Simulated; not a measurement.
**CH6O2Si: two geometries relaxed**

Are the two ends of the reaction (reductive elimination) separate minima, and which lies lower? Each is relaxed from a guess. Meant to form: O2–H7; to break: Si1–O2, Si1–H7. The start is a guess near the saddle point, from which both ends are pulled out.

Method: RHF/cc-pVDZ.

## (1) The structure to begin with

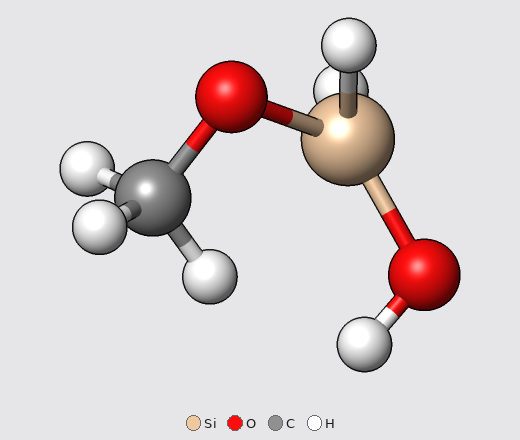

The starting structure, seen from a chosen angle (silicon light orange, oxygen red, carbon grey, hydrogen white).

As a file:

```xyz
10

Si    0.0000    0.0000    0.0000
O     1.0382    0.0000    1.5673
C    -0.0730   -0.3437    2.3817
H    -0.7757   -0.9775    1.8015
H     0.2798   -0.9037    3.2728
H    -0.5930    0.5809    2.7085
H     1.6290    0.0000    0.3193
H    -0.6877    1.1914   -0.4862
O    -0.7913   -1.3709   -0.5594
H    -1.2459   -1.8365    0.2129
```

## (2) A restrained relaxation towards end A

Springs on the bonds that form and break draw the guess towards this end; the thresholds are loose.

The input, input.yaml:

```yaml
crystal:
  periodic: [false, false, false]
  atoms:
    - { symbol: Si, position_ang: [0.0, 0.0, 0.0] }
    - { symbol: O, position_ang: [1.0382, 0.0, 1.5673] }
    - { symbol: C, position_ang: [-0.073, -0.3437, 2.3817] }
    - { symbol: H, position_ang: [-0.7757, -0.9775, 1.8015] }
    - { symbol: H, position_ang: [0.2798, -0.9037, 3.2728] }
    - { symbol: H, position_ang: [-0.593, 0.5809, 2.7085] }
    - { symbol: H, position_ang: [1.629, 0.0, 0.3193] }
    - { symbol: H, position_ang: [-0.6877, 1.1914, -0.4862] }
    - { symbol: O, position_ang: [-0.7913, -1.3709, -0.5594] }
    - { symbol: H, position_ang: [-1.2459, -1.8365, 0.2129] }
basis:
  gaussian: { orbitals: cc-pVDZ }
hamiltonian:
  xc: hf
relax:
  f_tol: 0.15
  max_steps: 25
  restrain:
    - { distance: [1, 6], at: 2.21, k: 30.0 }
    - { distance: [0, 1], at: 1.68, k: 30.0 }
    - { distance: [0, 6], at: 1.46, k: 30.0 }
```

The run is started by

```sh
$ dft run input.yaml --threads 1 --pin off --max-ram 2048MiB --backend cpu --events-out ev --progress --plain --runs-dir out
```

Standard output, shortened:

```text
Warning: RAYON_NUM_THREADS=1 ignored (pool sized by the plan → 1); use --threads N
[...]
Functional definition: HF
[...]
953 factors; integrals over basis functions are off by at most 5.8e-4 eV
[...]
mean field -13057.97118970 eV, -479.8715902107 hartree, gradient 1.9e-5 eV, S^2 0.000000; 0 other end points of the search recorded, 0 dependent functions left out
[...]
reference -13057.97118970 eV, -479.8715902107 hartree; 21, 21 occupied and 69, 69 virtual orbitals, 953 factors
[...]
relax step   8: F+E_penalty+E_count = -13063.75063996 eV  Δ(F+E_penalty+E_count) = -4.093e-3 eV  max|allowed force component| = 1.034e0 eV/Å  E_restraint = 0.03442459 eV  max|allowed force component, restraints' pulls added| = 6.944e-1 eV/Å  Δτ_max = 0.1678 Å  (31 SCF iters, accepted)
[...]
relax step   9: F+E_penalty+E_count = -13063.78017134 eV  Δ(F+E_penalty+E_count) = -2.953e-2 eV  max|allowed force component| = 1.084e0 eV/Å  E_restraint = 0.03986160 eV  max|allowed force component, restraints' pulls added| = 1.084e0 eV/Å  Δτ_max = 0.0528 Å  (33 SCF iters, accepted)
  distance O 1 - H 6 = 2.2559 Å
  distance Si 0 - O 1 = 1.6594 Å
  distance Si 0 - H 6 = 1.4487 Å
[...]
954 factors; integrals over basis functions are off by at most 6.6e-4 eV
mean field -13063.84499516 eV, -480.0874485798 hartree, gradient 3.9e-5 eV, S^2 0.000000; 0 other end points of the search recorded, 0 dependent functions left out
```

## (3) The output, continued: pulled along the bonds that form and break, towards end A

The log, continued:

```text
the calculation of the forces begins
reference -13063.84499516 eV, -480.0874485798 hartree; 21, 21 occupied and 69, 69 virtual orbitals, 954 factors
relax step  10: F+E_penalty+E_count = -13063.84499516 eV  Δ(F+E_penalty+E_count) = -6.482e-2 eV  max|allowed force component| = 1.047e0 eV/Å  E_restraint = 0.03271859 eV  max|allowed force component, restraints' pulls added| = 3.831e-1 eV/Å  Δτ_max = 0.1999 Å  (38 SCF iters, accepted)
  distance O 1 - H 6 = 2.2522 Å
  distance Si 0 - O 1 = 1.6616 Å
  distance Si 0 - H 6 = 1.4522 Å
these checks for a lower state are left out or cut short: starts, cluster_reference, orbital_swaps, neighbouring_geometries, increment
953 factors; integrals over basis functions are off by at most 6.3e-4 eV
mean field -13063.88585121 eV, -480.0889500122 hartree, gradient 3.0e-5 eV, S^2 0.000000; 0 other end points of the search recorded, 0 dependent functions left out
the calculation of the forces begins
reference -13063.88585121 eV, -480.0889500122 hartree; 21, 21 occupied and 69, 69 virtual orbitals, 953 factors
relax step  11: F+E_penalty+E_count = -13063.88585121 eV  Δ(F+E_penalty+E_count) = -4.086e-2 eV  max|allowed force component| = 1.062e0 eV/Å  E_restraint = 0.03361038 eV  max|allowed force component, restraints' pulls added| = 9.157e-2 eV/Å  Δτ_max = 0.2000 Å  (30 SCF iters, accepted)
  distance O 1 - H 6 = 2.2525 Å
  distance Si 0 - O 1 = 1.6607 Å
  distance Si 0 - H 6 = 1.4523 Å
these checks for a lower state are left out or cut short: starts, cluster_reference, orbital_swaps, neighbouring_geometries, increment
953 factors; integrals over basis functions are off by at most 6.0e-4 eV
mean field -13063.78600734 eV, -480.0852808177 hartree, gradient 3.2e-5 eV, S^2 0.000000; 0 other end points of the search recorded, 0 dependent functions left out
the calculation of the forces begins
reference -13063.78600734 eV, -480.0852808177 hartree; 21, 21 occupied and 69, 69 virtual orbitals, 953 factors
relax step  12: F+E_penalty+E_count = -13063.78600734 eV  Δ(F+E_penalty+E_count) = +9.984e-2 eV  max|allowed force component| = 2.849e0 eV/Å  E_restraint = 0.03471555 eV  max|allowed force component, restraints' pulls added| = 2.849e0 eV/Å  Δτ_max = 0.1906 Å  (32 SCF iters, rejected (line search))
  distance O 1 - H 6 = 2.2540 Å
  distance Si 0 - O 1 = 1.6607 Å
  distance Si 0 - H 6 = 1.4573 Å
these checks for a lower state are left out or cut short: starts, cluster_reference, orbital_swaps, neighbouring_geometries, increment
953 factors; integrals over basis functions are off by at most 6.2e-4 eV
mean field evaluation 96: about -13063.8919 eV, gradient 2.2e-5 eV
mean field -13063.89191152 eV, -480.0891727243 hartree, gradient 3.9e-5 eV, S^2 0.000000; 0 other end points of the search recorded, 0 dependent functions left out
the calculation of the forces begins
reference -13063.89191152 eV, -480.0891727243 hartree; 21, 21 occupied and 69, 69 virtual orbitals, 953 factors
relax step  13: F+E_penalty+E_count = -13063.89191152 eV  Δ(F+E_penalty+E_count) = -6.060e-3 eV  max|allowed force component| = 1.041e0 eV/Å  E_restraint = 0.03164347 eV  max|allowed force component, restraints' pulls added| = 3.708e-1 eV/Å  Δτ_max = 0.0920 Å  (32 SCF iters, accepted)
  distance O 1 - H 6 = 2.2510 Å
  distance Si 0 - O 1 = 1.6612 Å
  distance Si 0 - H 6 = 1.4514 Å
these checks for a lower state are left out or cut short: starts, cluster_reference, orbital_swaps, neighbouring_geometries, increment
953 factors; integrals over basis functions are off by at most 6.2e-4 eV
mean field -13063.90353734 eV, -480.0895999653 hartree, gradient 3.9e-5 eV, S^2 0.000000; 0 other end points of the search recorded, 0 dependent functions left out
the calculation of the forces begins
reference -13063.90353734 eV, -480.0895999653 hartree; 21, 21 occupied and 69, 69 virtual orbitals, 953 factors
relax step  14: F+E_penalty+E_count = -13063.90353734 eV  Δ(F+E_penalty+E_count) = -1.163e-2 eV  max|allowed force component| = 1.052e0 eV/Å  E_restraint = 0.03329138 eV  max|allowed force component, restraints' pulls added| = 1.513e-1 eV/Å  Δτ_max = 0.1000 Å  (32 SCF iters, accepted)
  distance O 1 - H 6 = 2.2519 Å
  distance Si 0 - O 1 = 1.6606 Å
  distance Si 0 - H 6 = 1.4507 Å
these checks for a lower state are left out or cut short: starts, cluster_reference, orbital_swaps, neighbouring_geometries, increment
952 factors; integrals over basis functions are off by at most 6.1e-4 eV
mean field -13063.90597539 eV, -480.0896895622 hartree, gradient 6.0e-5 eV, S^2 0.000000; 0 other end points of the search recorded, 0 dependent functions left out
the calculation of the forces begins
reference -13063.90597539 eV, -480.0896895622 hartree; 21, 21 occupied and 69, 69 virtual orbitals, 952 factors
relax step  15: F+E_penalty+E_count = -13063.90597539 eV  Δ(F+E_penalty+E_count) = -2.438e-3 eV  max|allowed force component| = 1.047e0 eV/Å  E_restraint = 0.03237375 eV  max|allowed force component, restraints' pulls added| = 1.534e-1 eV/Å  Δτ_max = 0.1500 Å  (33 SCF iters, accepted)
  distance O 1 - H 6 = 2.2513 Å
  distance Si 0 - O 1 = 1.6604 Å
  distance Si 0 - H 6 = 1.4518 Å
these checks for a lower state are left out or cut short: starts, cluster_reference, orbital_swaps, neighbouring_geometries, increment
952 factors; integrals over basis functions are off by at most 5.9e-4 eV
mean field -13063.90767200 eV, -480.0897519113 hartree, gradient 5.8e-5 eV, S^2 0.000000; 0 other end points of the search recorded, 0 dependent functions left out
the calculation of the forces begins
reference -13063.90767200 eV, -480.0897519113 hartree; 21, 21 occupied and 69, 69 virtual orbitals, 952 factors
relax step  16: F+E_penalty+E_count = -13063.90767200 eV  Δ(F+E_penalty+E_count) = -1.697e-3 eV  max|allowed force component| = 1.063e0 eV/Å  E_restraint = 0.03369903 eV  max|allowed force component, restraints' pulls added| = 1.470e-1 eV/Å  Δτ_max = 0.0845 Å  (32 SCF iters, accepted)
  distance O 1 - H 6 = 2.2519 Å
  distance Si 0 - O 1 = 1.6595 Å
  distance Si 0 - H 6 = 1.4516 Å
952 factors; integrals over basis functions are off by at most 5.9e-4 eV
mean field evaluation 128: about -13062.9588 eV, gradient 2.3e1 eV
mean field -13063.90767200 eV, -480.0897519113 hartree, gradient 5.9e-5 eV, S^2 0.000000; 1 other end points of the search recorded, 0 dependent functions left out
the calculation of the forces begins
reference -13063.90767200 eV, -480.0897519113 hartree; 21, 21 occupied and 69, 69 virtual orbitals, 952 factors
Total energy: -13063.90767200 eV, -480.0897519113 hartree
Atom 0 at     0.190665    -0.064435    -0.005828 Å, force     0.377691    -0.006548     0.490495 eV/Å
Atom 1 at     0.605369    -0.400256     1.565517 Å, force    -0.654749     0.012866     0.569606 eV/Å
Atom 2 at    -0.222567    -0.303453     2.692327 Å, force    -0.033390     0.010131     0.012405 eV/Å
Atom 3 at    -0.972593    -1.098762     2.705847 Å, force    -0.001725    -0.005103     0.007025 eV/Å
Atom 4 at     0.394482    -0.394495     3.585563 Å, force     0.011036    -0.008898    -0.004788 eV/Å
Atom 5 at    -0.741319     0.660101     2.730657 Å, force     0.002629    -0.008899     0.007009 eV/Å
Atom 6 at     1.556353    -0.231076    -0.468697 Å, force     0.277166     0.073051    -1.063392 eV/Å
Atom 7 at    -0.412470     1.272821    -0.163080 Å, force     0.004839     0.022030     0.001455 eV/Å
Atom 8 at    -0.929718    -1.095335    -0.666568 Å, force     0.038949    -0.056633    -0.023255 eV/Å
Atom 9 at    -0.687801    -2.005112    -0.757338 Å, force    -0.022447    -0.031996     0.003438 eV/Å
Dipole moment:    -0.071665    -0.144802     0.091485 e Å
```

Wall time 28 s (1 thread of Intel Xeon Platinum 8488C (Sapphire Rapids), shared host); peak memory 0.18 GiB.

The steps of the relaxation:

```
step  energy from step 1 (eV)  largest force component (eV/Å)
   1                   0.0000                          7.0639
   2                  -2.2500                          4.8027
   3                  -3.4752                          4.5533
   4                  -4.6681                          2.4425
   5                  -5.5609                          1.2238
   6                  -5.7573                          1.3259
   7                  -5.7754                          1.1491
   8                  -5.7794                          1.0337
   9                  -5.8090                          1.0835
  10                  -5.8738                          1.0470
  11                  -5.9147                          1.0617
 12x                  -5.8148                          2.8491
  13                  -5.9207                          1.0413
  14                  -5.9323                          1.0524
  15                  -5.9348                          1.0467
  16                  -5.9365                          1.0634
```

Step 1 is the start. 1 step was tried and not accepted (12; marked x where the table lists them). Energies and forces in the table leave out the springs, which the log lists apart; the run stops on the force with the springs' pull added.

After: Bond lengths: Si1–O2 1.659 Å, O2–C3 1.402 Å, C3–H4 1.093 Å, C3–H5 1.089 Å, C3–H6 1.095 Å, Si1–H7 1.452 Å, Si1–H8 1.475 Å, Si1–O9 1.660 Å, O9–H10 0.946 Å. Angles: Si1–O2–C3 126.8°, O2–Si1–H7 92.5°, O2–Si1–H8 112.7°, O2–Si1–O9 114.8°, H7–Si1–H8 117.0°, H7–Si1–O9 115.9°, H8–Si1–O9 104.2°, O2–C3–H4 111.4°, O2–C3–H5 108.6°, O2–C3–H6 111.6°, H4–C3–H5 108.5°, H4–C3–H6 108.3°, H5–C3–H6 108.2°, Si1–O9–H10 117.6°.

## (4) Pulling towards end B

Springs on the bonds that form and break draw the guess towards this end; the thresholds are loose.

Changes to input.yaml since step 2:

```diff
@@ -21,4 +21,4 @@
   restrain:
-    - { distance: [1, 6], at: 2.21, k: 30.0 }
-    - { distance: [0, 1], at: 1.68, k: 30.0 }
-    - { distance: [0, 6], at: 1.46, k: 30.0 }
+    - { distance: [1, 6], at: 1.01, k: 30.0 }
+    - { distance: [0, 1], at: 2.88, k: 30.0 }
+    - { distance: [0, 6], at: 2.66, k: 30.0 }
```

The run is started by

```sh
$ dft run input.yaml --threads 1 --pin off --max-ram 2048MiB --backend cpu --events-out ev --progress --plain --runs-dir out
```

Standard output, shortened:

```text
Warning: RAYON_NUM_THREADS=1 ignored (pool sized by the plan → 1); use --threads N
[...]
Functional definition: HF
[...]
953 factors; integrals over basis functions are off by at most 5.8e-4 eV
[...]
mean field -13057.97118970 eV, -479.8715902107 hartree, gradient 1.9e-5 eV, S^2 0.000000; 0 other end points of the search recorded, 0 dependent functions left out
[...]
reference -13057.97118970 eV, -479.8715902107 hartree; 21, 21 occupied and 69, 69 virtual orbitals, 953 factors
[...]
relax step  12: F+E_penalty+E_count = -13061.47942497 eV  Δ(F+E_penalty+E_count) = -3.407e-2 eV  max|allowed force component| = 1.287e0 eV/Å  E_restraint = 0.02902642 eV  max|allowed force component, restraints' pulls added| = 2.320e-1 eV/Å  Δτ_max = 0.0886 Å  (33 SCF iters, accepted)
  distance O 1 - H 6 = 0.9716 Å
  distance Si 0 - O 1 = 2.8627 Å
  distance Si 0 - H 6 = 2.6726 Å
[...]
953 factors; integrals over basis functions are off by at most 8.9e-4 eV
[...]
```

(Continued in part 2 of 4.)
